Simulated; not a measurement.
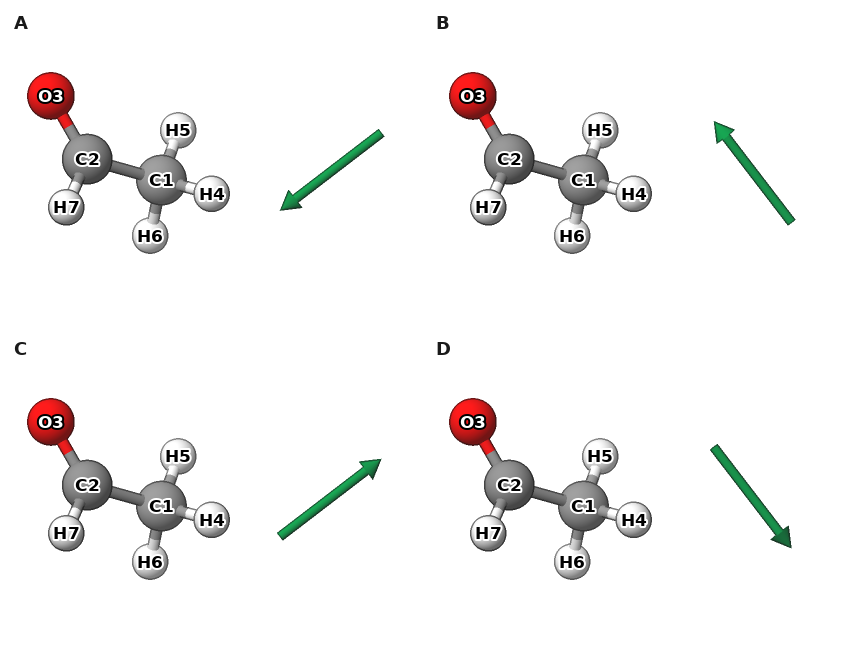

The same molecule four times, each with an arrow. Computed geometry: PBE0-D4/def2-TZVP optimisation. No frequency run is at hand to confirm it as a minimum. Method: RKS PBE0-D4/def2-TZVP.

> Which arrow points along the dipole moment, from the negative to the positive end?

D. The dipole moment is 2.81 D; it points from the side of O3 to the side of H4, H6 (the outermost atoms at the two ends).

Timing: the PBE0-D4/def2-TZVP relaxation behind this (7 atoms in its input) needed 8.5 s (wall time) on 4 threads of Arm Neoverse N1. The host was shared with other jobs. The program was a development build.
